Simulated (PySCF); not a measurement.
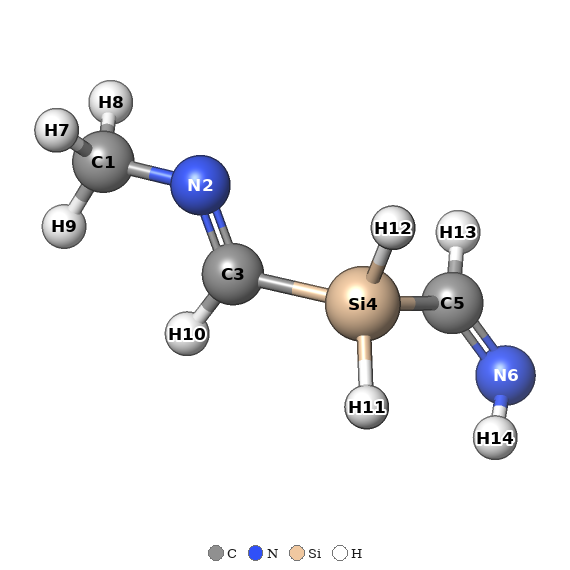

The computed structure is the end point of a PBE0-D3(BJ)/def2-SVP optimisation. No frequency run is at hand to confirm it as a minimum. Electric field gradients from the ground-state density, PBE0/6-31G (PySCF 2.14.0), non-relativistic apart from any core potentials.

Give the largest field-gradient component, the quadrupole coupling constant and the asymmetry for 14N at N2 (Q = 20.44 mb), 14N at N6 (Q = 20.44 mb), 2H at H7 (Q = 2.86 mb), 2H at H8 (Q = 2.86 mb), 2H at H9 (Q = 2.86 mb), 2H at H10 (Q = 2.86 mb).

| atom | V_zz (a.u.) | e²qQ/h (MHz) | η |
| --- | --- | --- | --- |
| N2 | −1.105 | −5.30 | 0.36 |
| N6 | −0.947 | −4.55 | 0.48 |
| H7 | 0.298 | 0.200 | 0.05 |
| H8 | 0.298 | 0.200 | 0.05 |
| H9 | 0.284 | 0.191 | 0.08 |
| H10 | 0.273 | 0.183 | 0.07 |

Run time: the PBE0/6-31G NMR shielding run behind this (14 atoms in its input) took 5.9 s on one thread of Arm Neoverse V2, with a peak memory of 0.48 GiB. The host was shared with other jobs.
